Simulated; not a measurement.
# Dielectric response of MgO (001) films, part 2 of 6

How well do thin rocksalt MgO (001) films screen a perpendicular field?

Plane-wave DFT, PBEsol, built-in PAW (the session's first sound run).

So far. Step 2 (Relaxation, 6 atoms, units 3): The gap is 3.55 eV, with the valence edge 5.27 eV and the conduction edge 1.72 eV under the upper vacuum level.

**3. The relaxed film, single point, 6 atoms, units 3**

The film was relaxed beforehand; a single point on the relaxed positions gives its levels and potential.

The input, input.yaml:

```yaml
crystal:
  lattice:
    - [2.97691955, 0.0, 0.0]
    - [0.0, 2.97691955, 0.0]
    - [0.0, 0.0, 22.21]
  atoms:
    - { symbol: Mg, position: [0.5, 0.5, 0.4060444379] }
    - { symbol: O, position: [0.0, 0.0, 0.404011368] }
    - { symbol: Mg, position: [0.0, 0.0, 0.5000000001] }
    - { symbol: O, position: [0.5, 0.5, 0.4999999999] }
    - { symbol: Mg, position: [0.5, 0.5, 0.593955562] }
    - { symbol: O, position: [0.0, 0.0, 0.595988632] }
kpoints:
  mp_grid: { grid: [10, 10, 1] }
hamiltonian:
  xc: pbesol
scf:
  occupations: { method: fixed }
  convergence: { dr2_threshold: 1.0e-09 }
efield:
  axis: 3
  dipole_correction: true
  ramp_position: 0.97
  ramp_width: 0.06
output:
  eigenvalues: true
  write_potential: true
  write_density: true
  volumetric_format: npy
```

Command:

```console
dft run input.yaml --threads 4 --pin off --max-ram 16384MiB --backend cpu --events-out ev --progress --plain --runs-dir out
```

Numbers of over 12 decimals in the logs are rounded to 6 here.

The program printed:

```text
[...]
Crystal: 6 atoms, lattice volume = 196.826 Å³
Basis set: ecut = 420 eV, 3727 PW (Γ)
Bands: 30, of which v1, the nominal top of the filled ones, is band 24 counted from 1 (23 counted from 0)
Symmetry: 8 space group operations
k-points: 21 of 100
[...]
SCF iter   1: F=—  HF=-7426.518303 eV  |F-HF|=—  |Δ(HF+E_count)|=         —  Δρ=7.55e-3  dr2=9.27e-2  ethr=1.77e-3  p=0.000 e·Å  D=1.28e-9 V/Å  ΔV_dip=-0.00 eV  dr2_dipole=1.10e-10  V_vac-E_F(+/−)=5.32/5.32 eV  ⟨swp⟩=5.9  Hψ=2566  notcnv=0  defer=84
[...]
SCF iter   9: F=-7426.494025 eV  HF=-7426.494025 eV  |F-HF|=2.91e-11  |Δ(HF+E_count)|=   1.81e-9  Δρ=1.92e-7  dr2=6.38e-11  ethr=2.08e-12  p=-0.000 e·Å  D=-1.29e-7 V/Å  ΔV_dip=0.00 eV  dr2_dipole=8.55e-14  V_vac-E_F(+/−)=5.27/5.27 eV  ⟨swp⟩=15.2  Hψ=3025  notcnv=0
SCF 1 converged in 9 iterations: F = -7426.494025 eV  dr2 = 6.38e-11
[...]
SCF converged after 9 iterations
Free energy (F): -7426.494025 eV
[...]
Internal energy: -7426.494025 eV  (E = F + TS)
E sigma→0 (E₀):  -7426.494025 eV
Fermi energy:    -1.483951 eV
Dipole field:    D = 0.000000 V/Å  (p = 0.000000 e·Å, saw-weighted, corrected)
Work function:   Φ+ = 5.2717 eV   Φ− = 5.2717 eV
[...]
--- Band table (eV; the first three rows and the last of 21) ---
  k-point 0: bands = [... 20 lower, -1.8079, -1.8079, -1.4840, -1.4840, 2.0659, 2.6328, 3.7642, 4.3703, ... 2 higher]
  k-point 1: bands = [... 20 lower, -1.8855, -1.8005, -1.7436, -1.4990, 2.3773, 2.7802, 3.9560, 4.5452, ... 2 higher]
  k-point 2: bands = [... 20 lower, -2.3620, -1.7806, -1.7505, -1.5433, 3.0529, 3.1930, 4.5053, 5.0438, ... 2 higher]
  k-point 20: bands = [... 20 lower, -3.1592, -3.1366, -2.1709, -1.9351, 6.9910, 7.3244, 8.1073, 8.1073, ... 2 higher]
```

Wall time 3.2 s (4 threads of Arm Neoverse V2, shared host); peak memory 0.41 GiB; 12 s of CPU time.

In the SCF lines HF is the Harris–Foulkes energy and dr2 the Hartree energy of the density residual, in eV; the loop may stop once dr2 is under the threshold and the program's other checks hold. Hψ counts applications of the Hamiltonian.

Numbers from this step:

| Quantity | Value |
| --- | --- |
| gap on the k-mesh | 3.550 eV |
| dipole along the normal | 2.90e-7 e·Å |
| ionisation energy, upper face | 5.272 eV |
| electron affinity, upper face | 1.722 eV |

Running mean over 2.105 Å of the planar mean; the ramp of the sawtooth is left out. Table of electron's electrostatic potential energy less the highest filled level by z:

```csv
z (Å),electron's electrostatic potential energy less the highest filled level (eV)
3,5.27
4,5.27
5,5.27
6,5.25
7,4.90
8,-0.448
9,-4.85
10,-5.09
11,-5.12
12,-5.10
13,-4.97
14,-2.27
15,4.60
16,5.23
17,5.27
18,5.27
19,5.27
```

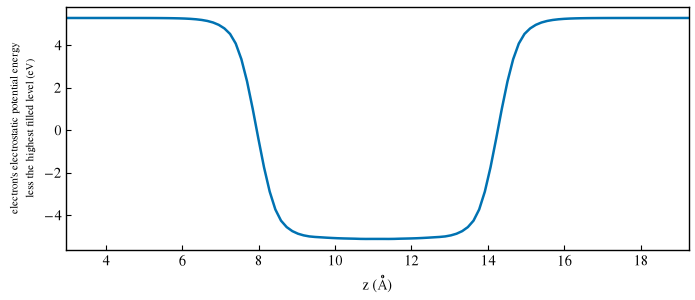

Electron's electrostatic potential energy less the highest filled level, plotted against z.

The gap is 3.55 eV, with the valence edge 5.27 eV and the conduction edge 1.72 eV under the upper vacuum level.

**4. Atoms held, 6 atoms, units 3, field 0.05 V/Å**

A sawtooth potential applies the field, turning back in the middle of the vacuum. With the dipole correction the typed value is the field outside the slab. The induced dipole is small, so the SCF threshold is tight.

input.yaml, as its differences from that of step 3:

```diff
@@ -18,3 +18,3 @@
   occupations: { method: fixed }
-  convergence: { dr2_threshold: 1.0e-09 }
+  convergence: { dr2_threshold: 1.0e-10 }
 efield:
@@ -24,4 +24,4 @@
   ramp_width: 0.06
+  amplitude: 0.05
 output:
-  eigenvalues: true
   write_potential: true
```

The program printed:

```text
[...]
Crystal: 6 atoms, lattice volume = 196.826 Å³
Basis set: ecut = 420 eV, 3727 PW (Γ)
Bands: 30, of which v1, the nominal top of the filled ones, is band 24 counted from 1 (23 counted from 0)
Symmetry: 8 space group operations
k-points: 21 of 100
[...]
SCF iter   1: F=—  HF=-7432.070991 eV  |F-HF|=—  |Δ(HF+E_count)|=         —  Δρ=8.62e-2  dr2=1.79e1  ethr=3.10e-3  p=0.018 e·Å  D=1.62e-2 V/Å  ΔV_dip=-0.36 eV  dr2_dipole=1.22e-4  V_vac-E_F(+/−)=12.91/12.26 eV  ⟨swp⟩=6.4  Hψ=2659  notcnv=0  defer=72
[...]
SCF iter  12: F=-7426.494354 eV  HF=-7426.494354 eV  |F-HF|=2.46e-11  |Δ(HF+E_count)|=  6.00e-11  Δρ=2.18e-7  dr2=5.10e-11  ethr=1.00e-12  p=0.013 e·Å  D=1.21e-2 V/Å  ΔV_dip=-0.27 eV  dr2_dipole=3.79e-14  V_vac-E_F(+/−)=5.62/4.88 eV  ⟨swp⟩=14.2  Hψ=2988  notcnv=0
SCF 1 converged in 12 iterations: F = -7426.494354 eV  dr2 = 5.10e-11
[...]
SCF converged after 12 iterations
[...]
Free energy (F): -7426.494354 eV
[...]
Internal energy: -7426.494354 eV  (E = F + TS)
E sigma→0 (E₀):  -7426.494354 eV
Fermi energy:    -1.482102 eV
Dipole field:    D = 0.012098 V/Å  (p = 0.013159 e·Å, saw-weighted, corrected)
Work function:   not extracted (applied field tilts the vacuum); planar V_es + V_field profile in the machine report
[...]
--- Band table (eV; the first three rows and the last of 21) ---
  k-point 0: bands = [... 20 lower, -1.8098, -1.8098, -1.4821, -1.4821, 2.0562, 2.6379, 3.6971, 4.4267, ... 2 higher]
  k-point 1: bands = [... 20 lower, -1.8861, -1.8025, -1.7421, -1.4970, 2.3625, 2.7908, 3.8860, 4.6038, ... 2 higher]
  k-point 2: bands = [... 20 lower, -2.3618, -1.7833, -1.7501, -1.5406, 3.0134, 3.2291, 4.4285, 5.1066, ... 2 higher]
  k-point 20: bands = [... 20 lower, -3.1587, -3.1368, -2.1750, -1.9313, 6.9840, 7.3309, 8.1064, 8.1064, ... 2 higher]
```

Run time: 3.6 s. Hardware: 4 threads; peak memory 0.43 GiB; 14 s of CPU time.

This step gave:

- gap on the k-mesh: 3.538 eV
- dipole along the normal: 0.01316 e·Å

The dipole is 0.0132 e·Å, and the gap on the mesh 3.538 eV.

**5. Single point, 6 atoms, units 3, field -0.05 V/Å**

input.yaml, as its differences from that of step 4:

```diff
@@ -24,3 +24,3 @@
   ramp_width: 0.06
-  amplitude: 0.05
+  amplitude: -0.05
 output:
```

The program printed:

```text
[...]
Crystal: 6 atoms, lattice volume = 196.826 Å³
Basis set: ecut = 420 eV, 3727 PW (Γ)
Bands: 30, of which v1, the nominal top of the filled ones, is band 24 counted from 1 (23 counted from 0)
Symmetry: 8 space group operations
k-points: 21 of 100
[...]
k-point 0: bands = [... 20 lower, -1.8098, -1.8098, -1.4821, -1.4821, 2.0562, 2.6379, 3.6971, 4.4267, ... 2 higher]
  k-point 1: bands = [... 20 lower, -1.8862, -1.8025, -1.7421, -1.4970, 2.3625, 2.7908, 3.8860, 4.6038, ... 2 higher]
  k-point 2: bands = [... 20 lower, -2.3619, -1.7833, -1.7501, -1.5406, 3.0134, 3.2291, 4.4285, 5.1066, ... 2 higher]
  k-point 20: bands = [... 20 lower, -3.1587, -3.1368, -2.1750, -1.9313, 6.9840, 7.3309, 8.1063, 8.1063, ... 2 higher]
[key lines of the parts left out:]
SCF converged after 13 iterations
Free energy (F): -7426.494354 eV
Fermi energy:    -1.482113 eV
Dipole field:    D = -0.012097 V/Å  (p = -0.013159 e·Å, saw-weighted, corrected)
```

The job ended after 3.8 s (4 threads; peak memory 0.37 GiB; 14 s of CPU time).

The dipole is -0.0132 e·Å, and the gap on the mesh 3.538 eV.

**6. Response with the atoms held, 6 atoms, units 3**

This step: plane-wave DFT, PBEsol, built-in PAW; response to a field along the normal, atoms held.

The two fields give this film's response with the atoms held: the electronic part.

Numbers from this step:

```yaml
equivalent_conductor_thickness_p_eps_0ae: 5.374 Å
distance_between_the_outer_atoms: 4.264 Å
thickness: 6.315 Å
```

Local field over the applied field, running mean. From the potentials at -0.05 and 0.05 V/Å; running mean over 2.105 Å, taken twice. The local field over applied field by z:

```csv
z (Å),local field over applied field
4,0.999
5,0.991
6,0.943
7,0.768
8,0.481
9,0.291
10,0.270
11,0.288
12,0.275
13,0.275
14,0.426
15,0.712
16,0.920
17,0.987
18,0.998
```

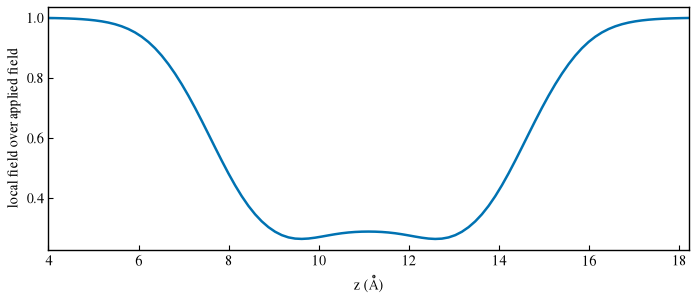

Local field over applied field, plotted against z.

The induced electron density oscillates, so the rows of the table below give means over windows of 2 Å about each position, cut where the curve ends. Its maxima inside the range that stand out by 2 % of the span (Å: e/Å³ per V/Å): 8.0: 0.00353, 9.0: 5.7e-4, 10.5: 0.00179, 12.6: 0.00229, 13.5: 5.8e-4. Its minima: 8.7: -5.9e-4, 9.6: -0.00229, 11.7: -0.00179, 13.2: -5.7e-4, 14.2: -0.00353.

Electrons, planar mean, per unit field. Table of induced electron density by z; means over each step:

```csv
z (Å),induced electron density (e/Å³ per V/Å)
4,9.9e-6
6,3.4e-4
8,0.00197
10,-1.8e-4
12,1.9e-4
14,-0.00183
16,-4.9e-4
18,-1.4e-5
```

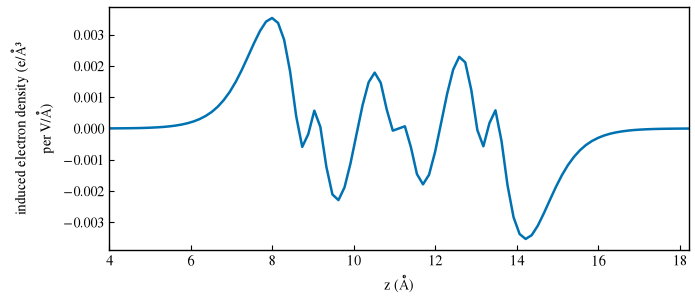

Induced electron density, plotted against z.

By hand: between -0.05 and 0.05 V/Å the dipole changes by 0.02632 e·Å, a slope of 0.2632 e·Å²/V. A perfect conductor of thickness t has p = ε₀AEt, so t = 180.95 × 0.2632 / 8.862 = 5.37 Å (e/ε₀ = 180.95 V·Å, A in Å²).

The induced dipole is that of a conductor 5.37 Å thick.

**7. Relaxing in the field, 6 atoms, field 0.05 V/Å**

This step: plane-wave DFT, PBEsol, built-in PAW.

Now the atoms may follow the field. A weak field makes forces of meV/Å to tens of meV/Å, so the force tolerance is set well below the usual one.

input.yaml, as its differences from that of step 5:

```diff
@@ -24,3 +24,6 @@
   ramp_width: 0.06
-  amplitude: -0.05
+  amplitude: 0.05
+relax:
+  f_tol: 0.0006
+  max_steps: 70
 output:
```

The program printed:

```text
[...]
Crystal: 6 atoms, lattice volume = 196.826 Å³
Basis set: ecut = 420 eV, 3727 PW (Γ), exchange–correlation on 40×40×300 points (8 copies of the dense FFT grid, shifted against one another)
Bands: 30, of which v1, the nominal top of the filled ones, is band 24 counted from 1 (23 counted from 0)
Symmetry: 8 space group operations
k-points: 21 of 100
[...]
SCF iter   1: F=—  HF=-7432.070711 eV  |F-HF|=—  |Δ(HF+E_count)|=         —  Δρ=8.62e-2  dr2=1.79e1  ethr=3.10e-3  p=0.018 e·Å  D=1.62e-2 V/Å  ΔV_dip=-0.36 eV  dr2_dipole=1.22e-4  V_vac-E_F(+/−)=12.91/12.26 eV  ⟨swp⟩=6.4  Hψ=2656  notcnv=0  defer=72
[...]
SCF iter  12: F=-7426.494284 eV  HF=-7426.494284 eV  |F-HF|=6.09e-11  |Δ(HF+E_count)|=  1.17e-10  Δρ=2.14e-7  dr2=4.63e-11  ethr=1.00e-12  p=0.013 e·Å  D=1.21e-2 V/Å  ΔV_dip=-0.27 eV  dr2_dipole=4.57e-14  V_vac-E_F(+/−)=5.62/4.88 eV  ⟨swp⟩=8.0  Hψ=3347  notcnv=0
SCF 1 converged in 12 iterations: F = -7426.494284 eV  dr2 = 4.63e-11
[...]
relax step   1: F+E_penalty+E_count = -7426.49428446 eV  Δ(F+E_penalty+E_count) = +0.000e0 eV  max|allowed force component| = 2.941e-2 eV/Å  Δτ_max = 0.0000 Å  (12 SCF iters, accepted)
[...]
SCF iter   7: F=-7426.494356 eV  HF=-7426.494356 eV  |F-HF|=4.18e-11  |Δ(HF+E_count)|=  2.99e-10  Δρ=1.34e-7  dr2=3.32e-11  ethr=1.00e-12  p=0.015 e·Å  D=1.41e-2 V/Å  ΔV_dip=-0.31 eV  dr2_dipole=8.07e-14  V_vac-E_F(+/−)=5.60/4.91 eV  ⟨swp⟩=8.0  Hψ=3261  notcnv=0
SCF 2 converged in 7 iterations: F = -7426.494356 eV  dr2 = 3.32e-11
relax step   2: F+E_penalty+E_count = -7426.49435583 eV  Δ(F+E_penalty+E_count) = -7.137e-5 eV  max|allowed force component| = 1.820e-2 eV/Å  Δτ_max = 0.0011 Å  (7 SCF iters, accepted)
SCF iter   1: F=—  HF=-7426.494381 eV  |F-HF|=—  |Δ(HF+E_count)|=         —  Δρ=3.88e-5  dr2=2.35e-5  ethr=3.13e-7  p=0.015 e·Å  D=1.41e-2 V/Å  ΔV_dip=-0.31 eV  dr2_dipole=7.87e-6  V_vac-E_F(+/−)=5.60/4.91 eV  ⟨swp⟩=2.3  Hψ=1220  notcnv=0  defer=77
[...]
SCF iter   7: F=-7426.494371 eV  HF=-7426.494371 eV  |F-HF|=3.64e-12  |Δ(HF+E_count)|=  2.00e-11  Δρ=1.02e-7  dr2=1.93e-11  ethr=1.00e-12  p=0.017 e·Å  D=1.53e-2 V/Å  ΔV_dip=-0.34 eV  dr2_dipole=7.54e-13  V_vac-E_F(+/−)=5.59/4.92 eV  ⟨swp⟩=7.9  Hψ=3204  notcnv=0
SCF 3 converged in 7 iterations: F = -7426.494371 eV  dr2 = 1.93e-11
relax step   3: F+E_penalty+E_count = -7426.49437129 eV  Δ(F+E_penalty+E_count) = -1.546e-5 eV  max|allowed force component| = 8.571e-4 eV/Å  Δτ_max = 0.0007 Å  (7 SCF iters, accepted)
SCF iter   1: F=—  HF=-7426.494371 eV  |F-HF|=—  |Δ(HF+E_count)|=         —  Δρ=5.02e-6  dr2=9.22e-8  ethr=8.21e-9  p=0.017 e·Å  D=1.53e-2 V/Å  ΔV_dip=-0.34 eV  dr2_dipole=4.15e-10  V_vac-E_F(+/−)=5.59/4.92 eV  ⟨swp⟩=3.2  Hψ=1639  notcnv=0  defer=57
[...]
SCF iter   5: F=-7426.494371 eV  HF=-7426.494371 eV  |F-HF|=2.55e-11  |Δ(HF+E_count)|=  1.64e-10  Δρ=7.95e-8  dr2=1.21e-11  ethr=1.00e-12  p=0.017 e·Å  D=1.53e-2 V/Å  ΔV_dip=-0.34 eV  dr2_dipole=7.11e-14  V_vac-E_F(+/−)=5.59/4.92 eV  ⟨swp⟩=8.0  Hψ=3244  notcnv=0
SCF 4 converged in 5 iterations: F = -7426.494371 eV  dr2 = 1.21e-11
relax step   4: F+E_penalty+E_count = -7426.49437141 eV  Δ(F+E_penalty+E_count) = -1.130e-7 eV  max|allowed force component| = 3.331e-4 eV/Å  Δτ_max = 0.0001 Å  (5 SCF iters, accepted)
NSCF: frozen V_eff on 21 k-points
the search or the solves at the SCF's close seem to have found levels that the self-consistency loop had missed (the run counts 1). By its estimate they hold under 1e-12 electrons; where the run keeps them, the occupations were computed again with them
[...]
SCF converged after 5 iterations
[...]
Free energy (F): -7426.494371 eV
[...]
Internal energy: -7426.494371 eV  (E = F + TS)
E sigma→0 (E₀):  -7426.494371 eV
Fermi energy:    -1.483633 eV
Dipole field:    D = 0.015259 V/Å  (p = 0.016598 e·Å, saw-weighted, corrected)
Work function:   not extracted (applied field tilts the vacuum); planar V_es + V_field profile in the machine report
[...]
--- Forces (eV/Å), atoms counted from 1 ---
  atom   1  Mg    -0.00000000     0.00000000    -0.00033288
  atom   2  O      0.00000000     0.00000000    -0.00012776
  atom   3  Mg     0.00000000     0.00000000     0.00019627
  atom   4  O      0.00000000     0.00000000     0.00025596
  atom   5  Mg    -0.00000000     0.00000000    -0.00003194
  atom   6  O     -0.00000000     0.00000000     0.00004191
  max |Σ_I F_I| component: 1.57e-6 eV/Å
--- Band table (eV; the first three rows and the last of 21) ---
  k-point 0: bands = [... 20 lower, -1.8076, -1.8076, -1.4836, -1.4836, 2.0634, 2.6350, 3.7263, 4.4180, ... 2 higher]
  k-point 1: bands = [... 20 lower, -1.8853, -1.8002, -1.7432, -1.4987, 2.3731, 2.7845, 3.9164, 4.5954, ... 2 higher]
  k-point 2: bands = [... 20 lower, -2.3617, -1.7803, -1.7501, -1.5429, 3.0387, 3.2081, 4.4613, 5.0985, ... 2 higher]
  k-point 20: bands = [... 20 lower, -3.1591, -3.1356, -2.1706, -1.9347, 6.9900, 7.3259, 8.1070, 8.1070, ... 2 higher]
--- Relaxed structure (4 steps of the walk, 4 accepted, 0 SCFs on fresh bases) ---
  F+E_penalty+E_count = -7426.49437141 eV   max|allowed force component| = 3.331e-4 eV/Å
  atoms:
    - { symbol: Mg, position: [0.5, 0.5, 0.406079] }
    - { symbol: O, position: [0, 0.0, 0.403938] }
    - { symbol: Mg, position: [0, 0.0, 0.500042] }
    - { symbol: O, position: [0.5, 0.5, 0.499971] }
    - { symbol: Mg, position: [0.5, 0.5, 0.594023] }
    - { symbol: O, position: [0, 0.0, 0.595946] }
```

Elapsed: 8 s, on 4 threads; peak memory 0.37 GiB.

No atom moved by 0.005 Å in the relaxation.

This step gave:

| Quantity | Value |
| --- | --- |
| gap on the k-mesh | 3.547 eV |
| dipole along the normal | 0.01660 e·Å |

The relaxation took 4 steps and lowered the energy by 8.7e-5 eV; the largest force on the free atoms ends at 3.3e-4 eV/Å.

The dipole is 0.0166 e·Å, and the gap on the mesh 3.547 eV.

**8. Relaxing in the field, 6 atoms, field -0.05 V/Å**

The opposite sign, again from the field-free geometry; the difference of the two cancels what relaxes without a field.

input.yaml, as its differences from that of step 7:

```diff
@@ -24,3 +24,3 @@
   ramp_width: 0.06
-  amplitude: 0.05
+  amplitude: -0.05
 relax:
```

The program printed:

```text
[...]
Crystal: 6 atoms, lattice volume = 196.826 Å³
Basis set: ecut = 420 eV, 3727 PW (Γ), exchange–correlation on 40×40×300 points (8 copies of the dense FFT grid, shifted against one another)
Bands: 30, of which v1, the nominal top of the filled ones, is band 24 counted from 1 (23 counted from 0)
Symmetry: 8 space group operations
k-points: 21 of 100
[...]
--- Relaxed structure (4 steps of the walk, 4 accepted, 0 SCFs on fresh bases) ---
  F+E_penalty+E_count = -7426.49437141 eV   max|allowed force component| = 3.331e-4 eV/Å
  atoms:
    - { symbol: Mg, position: [0.5, 0.5, 0.405977] }
    - { symbol: O, position: [0, 0.0, 0.404054] }
    - { symbol: Mg, position: [0, 0.0, 0.499958] }
    - { symbol: O, position: [0.5, 0.5, 0.500029] }
    - { symbol: Mg, position: [0.5, 0.5, 0.593921] }
    - { symbol: O, position: [0, 0.0, 0.596062] }
[key lines of the parts left out:]
SCF converged after 5 iterations
Free energy (F): -7426.494371 eV
Fermi energy:    -1.483633 eV
Dipole field:    D = -0.015259 V/Å  (p = -0.016598 e·Å, saw-weighted, corrected)
```

The job ended after 8.1 s (4 threads; peak memory 0.36 GiB; 31 s of CPU time).

Hardly anything moved in the relaxation; the energy changed by under 0.2 meV an atom.

The relaxation took 4 steps and lowered the energy by 8.7e-5 eV; the largest force on the free atoms ends at 3.3e-4 eV/Å.

The dipole is -0.0166 e·Å, and the gap on the mesh 3.547 eV.

**9. Response with the atoms relaxed, 6 atoms, units 3**

This step: plane-wave DFT, PBEsol, built-in PAW; response to a field along the normal, atoms relaxed.

The two relaxed runs give the static response.

Numbers from this step:

```
equivalent conductor thickness p/(ε₀AE) : 6.778 Å
```

Local field over the applied field, running mean. From the potentials at -0.05 and 0.05 V/Å; running mean over 2.105 Å, taken twice. The local field over applied field by z:

```csv
z (Å),local field over applied field
4,0.999
6,0.950
8,0.354
10,0.0482
12,0.0612
14,0.275
16,0.926
18,0.999
```

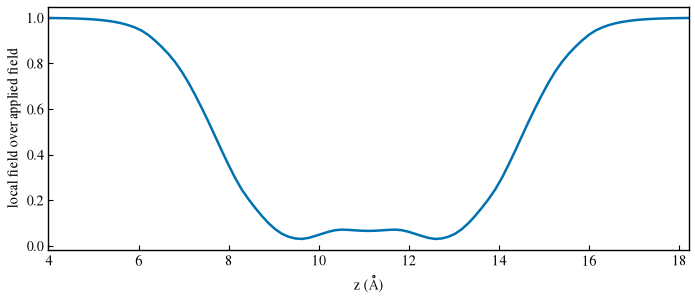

Local field over applied field against z.

The induced dipole is that of a conductor 6.78 Å thick.

(Continued in part 3 of 6.)

[Logs are printed without paths, hosts, clocks, repeated set-up lines and the standing remarks that a program may print on its own settings, such as how far it seeks lower states.]

[Hosts, paths, dates, database ids (printed as entryN), source tags and the programs' standing remarks are cut or masked in the printed files.]

[Maps of the electrostatic potential energy from the program leave out the sawtooth potential of an applied field or a dipole correction, so their vacuum need not be flat; planar profiles and work functions include it.]
